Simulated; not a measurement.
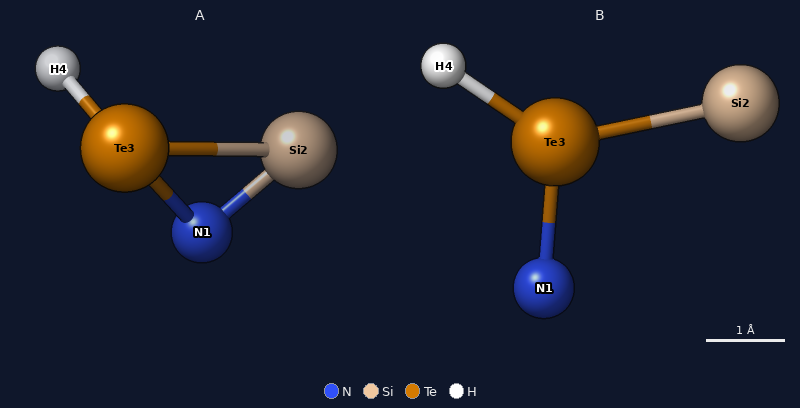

Two geometries of SiNHTe, drawn at one scale. One is the start of a relaxation, the other its converged end. The picture is a ball-and-stick view, seen at a tilt.

Method: RKS PBE0-D4/def2-TZVP. Settings: force threshold 0.005 eV/Å; at most 200 steps.

Which geometry has the lower energy?

Structure A is the relaxed one. The atom that moves furthest after the best rigid fit is N1 (1.06 Å). Largest moves by element: N 1.06 Å, Te 1.00 Å, Si 0.87 Å, H 0.45 Å. Some distances before and after: N1–Si2 3.486 → 1.641 Å, Si2–Te3 2.447 → 2.628 Å, N1–Te3 1.919 → 2.071 Å, Te3–H4 1.774 → 1.672 Å. New bonds form: N1–Si2 (3.49 → 1.64 Å). Bond angles that change, for instance: N1–Te3–Si2 105.3° → 38.7°, Si2–Te3–H4 133.8° → 97.7°, N1–Te3–H4 120.8° → 98.5°. The energy falls by 565.6 kJ/mol in 16 geometry steps. The largest force component goes from 1.1 to 0.0024 eV/Å. Cost: 45 s on 2 threads of Arm Neoverse V2, on a shared host.
